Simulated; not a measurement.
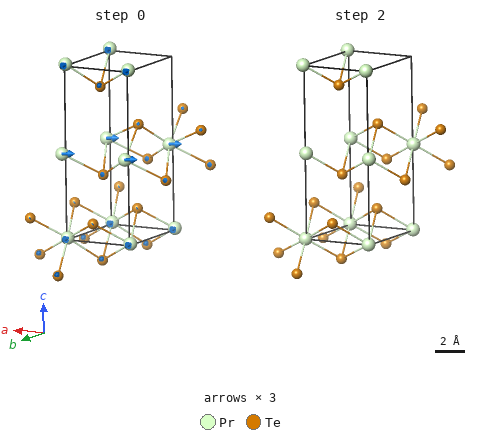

The structure of crystalline PrTe$_{2}$ (a generated structure, set up in P1) (coarse preliminary run) before (left) and after (right) a relaxation, at one scale. The blue arrows give the displacements (the part carried along by the change of the cell is left out), 3 times their true length.

The picture is a ball-and-stick view of the cell of the calculation, reduced to other axes, seen from a free direction. Lengths and directions refer to the drawn axes.

All numbers below come from DFT PBE, scalar-relativistic, plane waves, PAW; 4f electrons in the core of a trivalent norm-conserving potential. Settings: plane-wave cutoff 660 eV; k-point mesh 6 × 6 × 2; occupations gaussian; smearing width 0.2 eV; no spin polarisation; cell and atoms relaxed; force threshold 0.025 eV/Å; at most 60 steps.

**What changed between the two?**

The run was cut off at its time limit before the relaxation converged, so the last structure is only a point on the way. Over 2 geometry steps the energy falls by 0.468 eV per cell of the calculation. Largest force component: 1.7 eV/Å at the start, 0.15 eV/Å at the end. The pressure goes from 0.47 to −0.07 GPa. The atom that moves furthest relative to the cell is a Pr atom (0.34 Å roughly along [−3 1 0]). By element the largest moves are Pr 0.34 Å, Te 0.16 Å. The volume changes by −0.7 %, with a 4.553 → 4.560 Å (+0.2 %), b 4.571 → 4.544 Å (−0.6 %), c 13.035 → 13.075 Å (+0.3 %), α 88.4° → 87.6°, γ 61.8° → 61.2°. Near-neighbour distances that change, for instance: Pr–Te 3.494 → 3.219 Å, Pr–Te 2.929 → 3.179 Å, Pr–Te 3.436 → 3.187 Å, Pr–Te 2.960 → 3.195 Å. Bond angles that change, for instance: Te–Pr–Te 166.8° → 179.3°, Te–Pr–Te 99.1° → 89.2°, Te–Pr–Te 169.9° → 179.0°. The space group stays P1 (No. 1).

Limits of the set-up: layers or molecules are held without a dispersion correction, so their spacing is unreliable.

Cost: the PBE cell relaxation behind this (6 atoms in its input) was stopped at its time limit after 9.5 min of wall time on one thread of AMD EPYC (Zen 3), with a peak memory of 0.98 GiB. Command: `dft run input.yaml --threads 1 --pin off --max-ram 2560MiB --backend cpu --events-out ev --progress --plain --runs-dir out`. The host was shared, so the time is rough. The program was a development build.
